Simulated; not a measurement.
## 2H-CrTe2 under F-SiSi-F chair, AA: dipole of the cell against applied field, fitted and tested on a withheld row

System: 2H-CrTe2 under F-SiSi-F chair, AA, 2 Te, 1 Cr, 2 F and 2 Si in the cell. Cell as run: a = 3.667, b = 3.667, c = 28.051 Å, angles 90.0, 90.0, 120.0°, 7 atoms. From the study “Stack of 2H-CrTe2 under F-SiSi-F chair, unshifted in a perpendicular field”.

Method: plane-wave DFT, PBE-D3(BJ), built-in PAW; response to a field along the normal, atoms held. The program's warnings: xc potential rough in thin density. Semilocal functionals give gaps that are too small, and excitons are not included. The main runs have no spin polarisation; a magnetic state could lie lower and would change these results. The field series itself is without spin-orbit coupling.

Computed values, one withheld:

```tsv
applied field (V/Å)	dipole of the cell (e·Å)
-0.25	-0.2511
-0.03	-0.0957
0	-0.0745
0.03	-0.0534
0.15	?
0.25	0.1016
```

Fit the rows given and predict the dipole of the cell at applied field = 0.15 V/Å.

**Law.** In a weak field the induced dipole is proportional to the field, so the points should lie on a straight line whose intercept is the permanent dipole. In symbols, p = c0 + c1 F, with dipole of the cell in e·Å.

**Fit.** Least squares on 5 rows: the means are 0 for F and -0.07462 for the value; the sums about the means are Sxx = 0.1268 and Sxy = 0.089444. So c1 = Sxy/Sxx = 0.705394 and c0 = -0.07462 − c1 × 0 = -0.07462.

```tsv
applied field (V/Å)	computed	fit	computed − fit
-0.25	-0.2511	-0.25097	-0.00013
-0.03	-0.0957	-0.09578	0.00008
0	-0.0745	-0.07462	0.00012
0.03	-0.0534	-0.05346	0.00006
0.25	0.1016	0.10173	-0.00013
```

The slope, 0.705 e Å²/V, is the response of the cell; times 14.40 eV Å it is a polarisability volume α of 10.2 Å³. Over the cell's area of 11.64 Å², 4πα/A = 11 Å, which in a slab model is d (1 − 1/ε).

**Prediction.** At applied field = 0.15 V/Å the law predicts 0.03119 e·Å. The computed value is 0.0312 e·Å, within one unit of its last digit of the prediction. The row lies between fitted rows, so this is an interpolation. The miss is of the size of the rounding of the printed values.

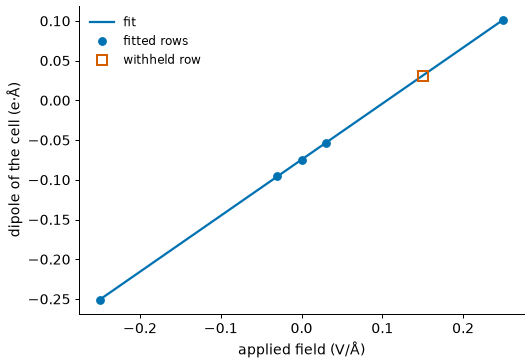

The rows, the fitted law and the withheld row.

Measured cost of this study's runs, whether or not they are used above (PBE-D3(BJ), CrSi2Te2F2, 7 atoms, k-mesh 18×18×1, cutoff 420 eV), all on 4 threads of Intel Xeon Platinum 8375C at 2.90GHz (Ice Lake), shared host:

| run | runs | wall time |
| --- | --- | --- |
| SCF, bands and DOS | 2 | 41 to 45 s each |
| SCF and bands | 4 | 19 to 24 s each |

[Logs are printed without paths, hosts, clocks, repeated set-up lines and the standing remarks that a program may print on its own settings, such as how far it seeks lower states.]

[Hosts, paths, dates, database ids (printed as entryN), source tags and the programs' standing remarks are cut or masked in the printed files.]

[Maps of the electrostatic potential energy from the program leave out the sawtooth potential of an applied field or a dipole correction, so their vacuum need not be flat; planar profiles and work functions include it.]
